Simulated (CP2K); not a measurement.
# Trifluoromethylacetaldehyde: bond lengths and angles

Trifluoromethylacetaldehyde (C₃H₃F₃O), its geometry optimised with PBE in CP2K. Hydrogen atoms carry no label.

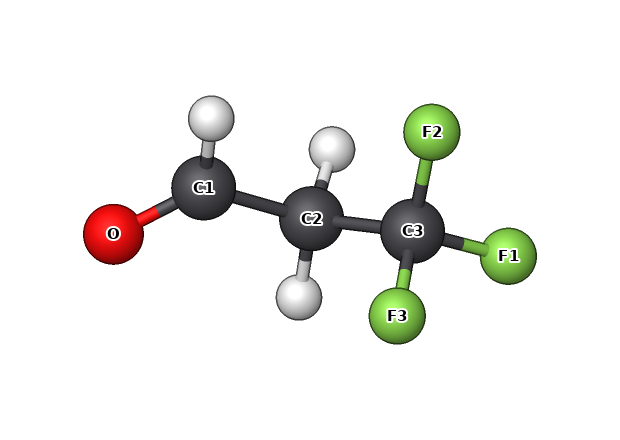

The atoms other than hydrogen don't lie in one plane. Among the bonds without hydrogen the shortest is an O–C bond with 1.214 Å, the longest a C–C bond with 1.516 Å. The four neighbours of C3 form a tetrahedron.

| bond | length (Å) |
| --- | --- |
| O–C1 | 1.214 |
| C1–C2 | 1.516 |
| C2–C3 | 1.511 |
| C3–F1 | 1.367 |
| C3–F2 | 1.376 |
| C3–F3 | 1.374 |

| angle | degrees |
| --- | --- |
| O–C1–C2 | 122.3 |
| C1–C2–C3 | 112.4 |
| C2–C3–F1 | 110.5 |
| C2–C3–F2 | 111.0 |
| C2–C3–F3 | 112.3 |
| F1–C3–F2 | 108.2 |
| F1–C3–F3 | 107.7 |
| F2–C3–F3 | 107.0 |

Cost of the run (CP2K, relaxation, PBE, C3H3F3O, 10 atoms, basis TZV2P-MOLOPT): 5.8 min of wall time on 2 threads of Arm Neoverse V1, shared host.
